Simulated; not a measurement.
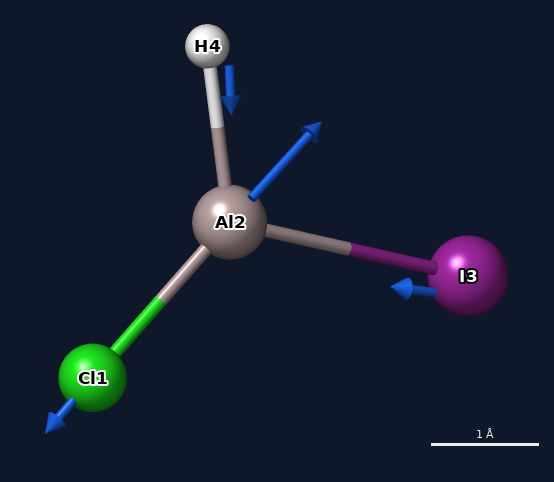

Arrows show the forces on the atoms, 0.3 Å of arrow for 1 eV/Å; forces under a tenth of the largest aren't drawn. Level of theory: ωB97M-V/def2-TZVPP.

**On which atom is the force largest, and how large is it?**

On Al2: 3.47 eV/Å.

**Along which bond is the force strongest?**

Cl1–Al2, now 2.003 Å: the forces push its atoms apart, so a first step downhill lengthens it.

List the force components in the frame of the picture (x right, y up, z towards the viewer), in eV/Å.

| atom | Fx | Fy | Fz |
| --- | --- | --- | --- |
| Cl1 | −0.89 | −1.04 | 0.36 |
| Al2 | 2.21 | 2.43 | −1.13 |
| I3 | −1.39 | 0.20 | 0.87 |
| H4 | 0.07 | −1.58 | −0.11 |

Run time: the wB97M-V/def2-TZVPP run behind this (4 atoms in its input) took 14 s (wall time) on 2 threads (processor not recorded). The program was a development build.
